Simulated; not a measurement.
# States layer by layer in O/Pb(110)

The density of states of O/Pb(110), projected onto the atoms of each layer (PBE, 3 × 5 k-points in the plane). Symbols along the top name the layers, the dashed line is the Fermi level. The brightest or darkest 1 % of values share one colour.

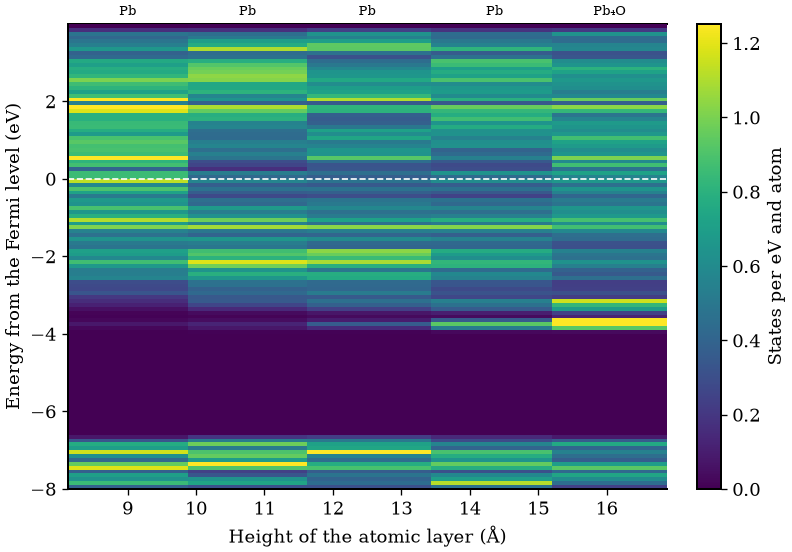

Within 1 eV of the Fermi level the Pb layer at 9.0 Å has the most states, 0.81 per eV and atom, and the Pb layers at 10.8 and 14.4 Å the fewest, 0.45. There is one O atom to 69.3 Å² of surface. O sits on the upper face alone. The lower face is bare. Spin–orbit coupling is left out.

Unless a measurement is named, the values are calculated.

The run (relaxation of atoms and DOS, PBE, Pb20O, 21 atoms, k-mesh 3×5×1, cutoff 420 eV) took 7.8 min on 4 threads of Arm Neoverse V1, shared host.
